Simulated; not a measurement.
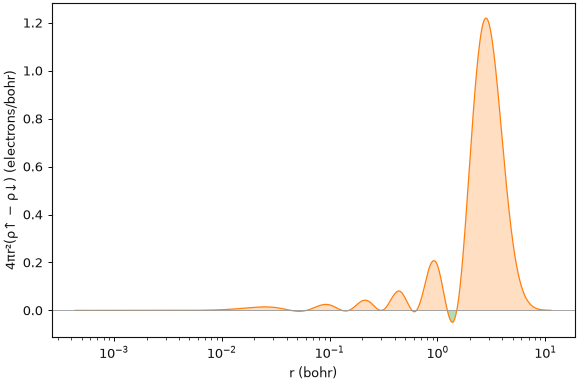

System: a free Mc atom, configuration [Rn] 5f14 6d10 7s2 7p3 (high spin). Method: non-relativistic Kohn-Sham, SOGGA, spin-polarised, spherical densities, point nucleus; computed with the in-house radial solver.

The plot shows the radial spin density.

Question: What does the plot show?

Answer: The curve integrates to 3 unpaired electrons, held by 7p (+3). Its largest value, 1.22 electrons/bohr, lies near r = 2.8 bohr. Regions of the opposite sign hold 0.0093 electrons in all, from the polarisation of filled shells. At the nucleus the spin density is −2.28 bohr⁻³.

Cost: the run behind this needed 0.44 s (wall time) on one thread of Intel Xeon Platinum 8259CL. The host was shared, so the time is rough.
